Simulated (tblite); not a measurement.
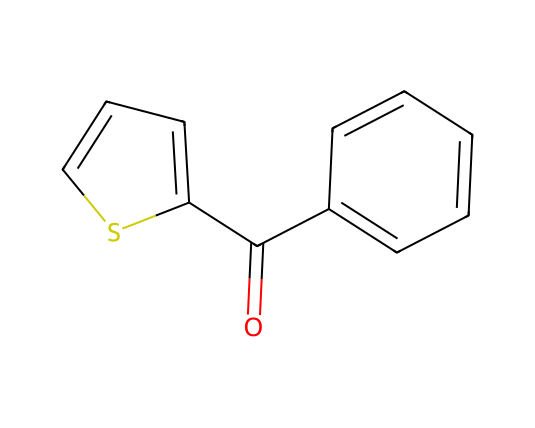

Figure made from data computed with tblite.

> Write the SMILES.

O=C(c1ccccc1)c1cccs1

> What is the molecular formula?

C11H8OS.

> An optimisation with GFN2-xTB gave a structure of which point group?

C1. Other conformers may differ.

Time and hardware: the GFN2-xTB harmonic vibrations run behind this (21 atoms in its input) took 34 s on 2 threads of Intel Xeon at 2.5 GHz, with a peak memory of 0.18 GiB. The host was shared with other jobs, which can slow a run.
